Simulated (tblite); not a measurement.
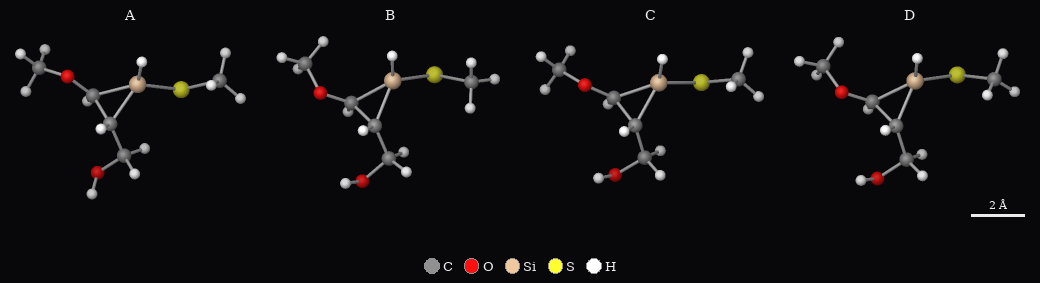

4 geometries from one relaxation of C5H12O2SSi, in shuffled order. A ball-and-stick model, seen face on.

Computed with GFN2-xTB geometry optimisation, gas phase (tblite 0.8.0). 

Order the frames from highest to lowest energy.

A, C, D, B. They are steps 0, 31, 66, 145, at +15.9 kcal/mol, +3.34 kcal/mol, +1.37 kcal/mol relative to the last. The atom that moves furthest after the best rigid fit is an H atom (1.20 Å). Largest moves by element: H 1.20 Å, O 0.71 Å, S 0.65 Å, C 0.32 Å, Si 0.24 Å. Near-neighbour distances that change, for instance: C–Si 1.845 → 1.890 Å, C–H 1.130 → 1.088 Å, C–O 1.364 → 1.404 Å, C–C 1.503 → 1.532 Å. Among the angles between lasting bonds that change: C–C–Si 112.4° → 123.8°, C–C–H 119.2° → 111.7°, Si–S–C 106.4° → 100.1°. Among other motions, torsion angles change about C–O by about 60°, C–O by about 60°, C–S by about 40°. The energy falls by 15.9 kcal/mol in 145 geometry steps.

Cost: the GFN2-xTB geometry optimisation behind this (21 atoms in its input) took 4.7 s of wall time on one thread of Intel Xeon at 2.5 GHz, with a peak memory of 0.18 GiB. The host was shared, so the time is rough.
